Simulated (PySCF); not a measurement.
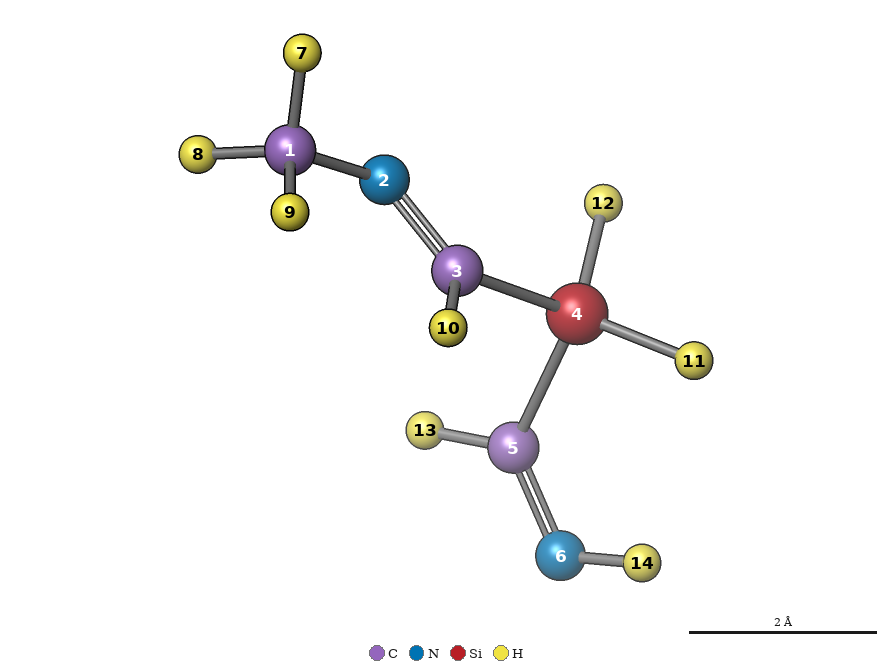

Orthographic view. Distant atoms are faded towards the background colour. The geometry was computed by an optimisation with PBE0-D3(BJ)/def2-SVP. No frequency run is at hand to confirm it as a minimum.

Write a MOL file (V2000) with the atoms in numerical order, bonds sorted by atom number with the orders drawn, and coordinates in the frame of the picture: x right, y up, z towards the viewer, origin at the mean position.

```
C3H8N2Si
                    3D

 14 13  0  0  0  0  0  0  0  0999 V2000
   -1.7800    1.6300    1.4200 C   0  0  0  0  0  0  0  0  0  0  0  0
   -0.7700    1.3100    0.4500 N   0  0  0  0  0  0  0  0  0  0  0  0
    0.0100    0.3300    0.6700 C   0  0  0  0  0  0  0  0  0  0  0  0
    1.3000   -0.1300   -0.6400 Si  0  0  0  0  0  4  0  0  0  0  0  0
    0.6100   -1.5700   -1.6800 C   0  0  0  0  0  0  0  0  0  0  0  0
    1.1200   -2.7300   -1.8100 N   0  0  0  0  0  0  0  0  0  0  0  0
   -1.6500    2.6700    1.7500 H   0  0  0  0  0  0  0  0  0  0  0  0
   -2.7700    1.5800    0.9300 H   0  0  0  0  0  0  0  0  0  0  0  0
   -1.7800    0.9600    2.3000 H   0  0  0  0  0  0  0  0  0  0  0  0
   -0.0800   -0.2800    1.6000 H   0  0  0  0  0  0  0  0  0  0  0  0
    2.5500   -0.6300    0.0100 H   0  0  0  0  0  0  0  0  0  0  0  0
    1.5800    1.0600   -1.4900 H   0  0  0  0  0  0  0  0  0  0  0  0
   -0.3300   -1.3800   -2.2200 H   0  0  0  0  0  0  0  0  0  0  0  0
    1.9900   -2.8100   -1.2800 H   0  0  0  0  0  0  0  0  0  0  0  0
  1  2  1  0
  1  7  1  0
  1  8  1  0
  1  9  1  0
  2  3  2  0
  3  4  1  0
  3 10  1  0
  4  5  1  0
  4 11  1  0
  4 12  1  0
  5  6  2  0
  5 13  1  0
  6 14  1  0
M  END
```

The PBE0-D3(BJ)/def2-SVP geometry optimisation behind this (14 atoms in its input) needed 25 s (wall time) on one thread of Arm Neoverse V2, with a peak memory of 0.53 GiB. The host was shared with other jobs.
